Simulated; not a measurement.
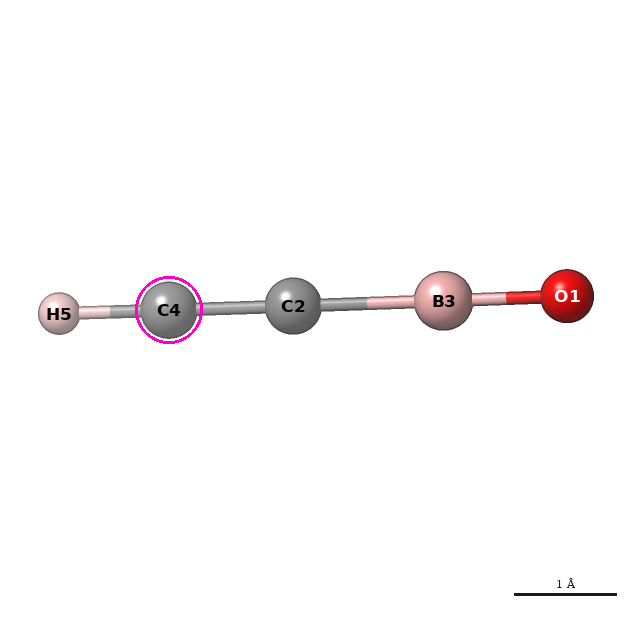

Orthographic view. Atoms fade into the background with distance from the viewer. The computed structure is the end point of a PBE-D4/def2-SVP optimisation. No frequency run is at hand to confirm it as a minimum.

> Name the neighbours of the circled atom.

The circled atom is C4; it is bonded to C2, H5.

> What is the shortest path along bonds from the circled atom to O1?

C4–C2–B3–O1, 3 bonds; through space the two are 3.93 Å apart.

> Which two atoms are farthest apart in space?

O1 and H5, 5.01 Å.

Time and hardware: the run behind this (5 atoms in its input) took 12 s on 2 threads of Arm Neoverse V2. The host was shared with other jobs. The program was a development build.
